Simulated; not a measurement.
SiH5OF: several calculations on one system

### Relaxation

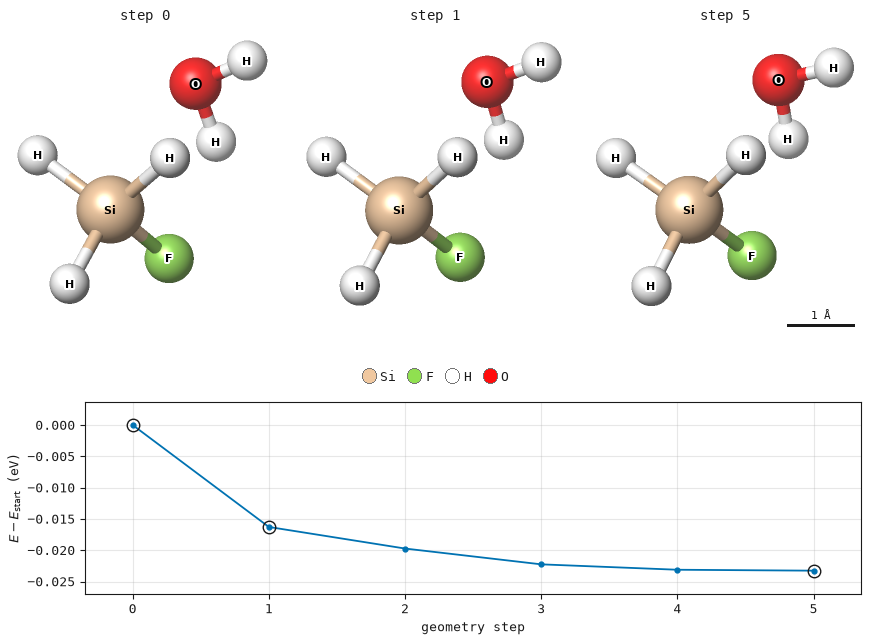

Frames of a relaxation of SiH5OF, marked on the history of the run. Style: ball-and-stick. Shown from a free direction.

The run was meant to prepare an end point of a later path (reaction) calculation, from a guessed geometry; whether the relaxed structure still is that end point isn't judged here.

Level of theory: RKS B3LYP-D4/def2-SVP.

The input:
```yaml
crystal:
  periodic: [false, false, false]
  atoms:
    - { symbol: Si, position_ang: [0.294982, 0.035985, -0.110534] }
    - { symbol: F, position_ang: [0.208802, -0.077637, 1.500634] }
    - { symbol: H, position_ang: [1.757036, 0.038499, -0.420762] }
    - { symbol: H, position_ang: [-0.293245, 1.304622, -0.597301] }
    - { symbol: H, position_ang: [-0.304465, -1.17366, -0.731479] }
    - { symbol: O, position_ang: [-2.424538, 0.075073, 0.839975] }
    - { symbol: H, position_ang: [-2.786222, -0.808957, 0.692615] }
    - { symbol: H, position_ang: [-1.903349, -0.023625, 1.670152] }
basis:
  gaussian: { orbitals: def2-SVP }
hamiltonian:
  xc: b3lyp
  dispersion: d4
relax:
  f_tol: 0.03
  max_steps: 50
```

Launched with:
```bash
dft run input.yaml --threads 1 --pin off --max-ram 2048MiB --backend cpu --events-out ev --progress --plain --runs-dir out
```

**What happens along the run?**

The largest move after the best rigid fit is that of H7, 0.15 Å. Largest moves by element: H 0.15 Å, O 0.07 Å, F 0.06 Å, Si 0.03 Å. Near-neighbour distances that change, for instance: Si1–F2 1.617 → 1.644 Å, O6–H8 0.985 → 0.969 Å, Si1–H3 1.495 → 1.491 Å. After 5 geometry steps the energy has fallen by 0.023 eV. The largest force component goes from 0.88 to 0.0089 eV/Å. From step 0 to 1: H7 moves most (0.07 Å), energy −0.016 eV. From step 1 to 5: H7 moves most (0.09 Å), energy −0.007 eV.

### Relaxation

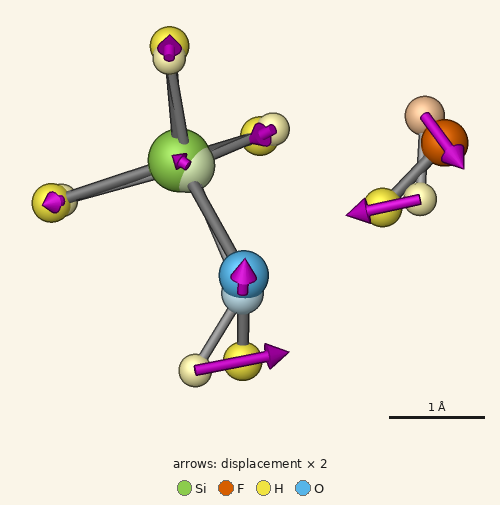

A relaxation of SiH5OF. The starting structure is drawn faded, the final one solid; purple arrows show the displacements, 2 times their true length. The two geometries are superimposed by the best rigid fit.

A ball-and-stick model, seen at a tilt.

The run was meant to prepare an end point of a later path (reaction) calculation, from a guessed geometry; whether the relaxed structure still is that end point isn't judged here.

Level of theory: RKS B3LYP-D4/def2-SVP. Set-up: no spin polarisation; force threshold 0.03 eV/Å; at most 50 steps.

Describe the change and its energy.

After 13 accepted moves (15 points after the start) the energy has fallen by 16.7 kJ/mol. Largest force component: 0.29 eV/Å at the start, 0.0041 eV/Å at the end. The line search rejected the trial steps at points 3, 11 of the run, counted from 0. The forces were under the threshold at step 13 (counted from 0), but the run went on from there. The largest move after the best rigid fit is that of an H atom, 0.52 Å. Largest moves by element: H 0.52 Å, F 0.41 Å, O 0.22 Å, Si 0.11 Å. Among the contacts that change: F–H 0.927 → 0.943 Å, O–Si 1.683 → 1.698 Å, H–Si 1.499 → 1.492 Å. Bond angles that change, for instance: H–Si–O 109.9° → 105.9°, H–Si–H 108.1° → 110.6°. Among other motions, groups turn about O–Si by about 40°. The run took 29 s on 1 thread of Arm Neoverse V2, on a shared host, peak memory 0.14 GiB.

Limits of the set-up: the start holds two separate molecules, 2.2 Å apart at their closest, whose relative position is a soft coordinate.

### Path

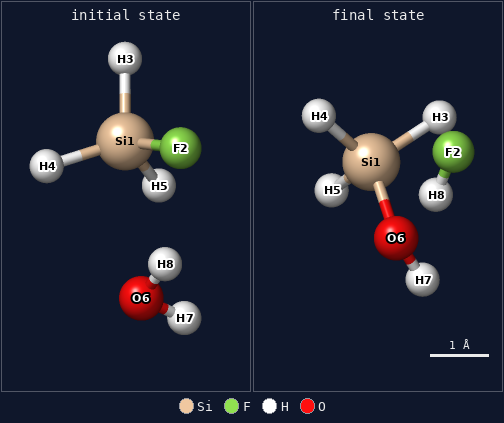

The two relaxed end points of a path for SiH5OF. Style: ball-and-stick. Shown from a free direction.

Computed with RKS B3LYP-D4/def2-SVP.

Run with 9 movable images; climbing image; force threshold 0.05 eV/Å; iteration limit 60.

Start:
```xyz
8

Si    0.3125    0.0356   -0.1335
F     0.1580   -0.1140    1.4961
H     1.7797    0.0114   -0.3957
H    -0.2552    1.3298   -0.5787
H    -0.3131   -1.1344   -0.7988
O    -2.4881    0.0438    0.8377
H    -2.7296   -0.8921    0.7983
H    -1.9151    0.0902    1.6179
```

End:
```xyz
8

Si   -0.2950   -0.1203   -0.4600
F    -0.5425    0.8525    2.5002
H     0.9139   -0.7796    0.1030
H    -0.1199    1.3464   -0.5489
H    -0.5772   -0.6990   -1.8058
O    -1.6500   -0.3685    0.5331
H    -2.0161   -1.2614    0.5680
H    -1.1642    0.4001    1.9537
```

Predict the minimum-energy path and its barrier.

Forward barrier 112.4 kJ/mol, backward barrier 82.4 kJ/mol, with image 5 at the top; the reaction energy is +30.0 kJ/mol. Breaking: O6–H8 (0.97 → 1.11 at the top → 1.69 Å), Si1–F2 (1.64 → 1.96 at the top → 3.13 Å). Forming: F2–H8 (2.09 → 1.26 at the top → 0.94 Å), Si1–O6 (2.96 → 1.87 at the top → 1.70 Å). The band is converged. At the top, the vibrational analysis gives one imaginary mode (635i cm⁻¹), as a transition state must have.

Energies of the converged images:

```
image  path (Å)  E (kJ/mol)
    0      0.00         0.0
    1      0.60         3.4
    2      1.19        11.1
    3      1.79        41.3
    4      2.39        79.7
    5      2.98       112.4
    6      3.25        91.3
    7      3.53        58.6
    8      3.80        38.3
    9      4.07        31.1
   10      4.35        30.0
```

The geometry at the top of the path:

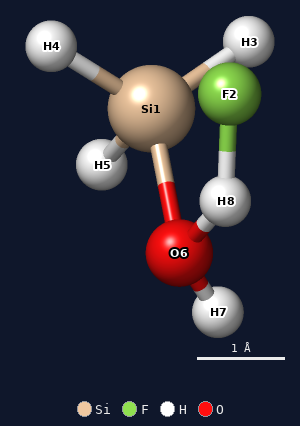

The run took 3.5 min on 1 thread of Arm Neoverse V2, on a shared host, peak memory 0.13 GiB.
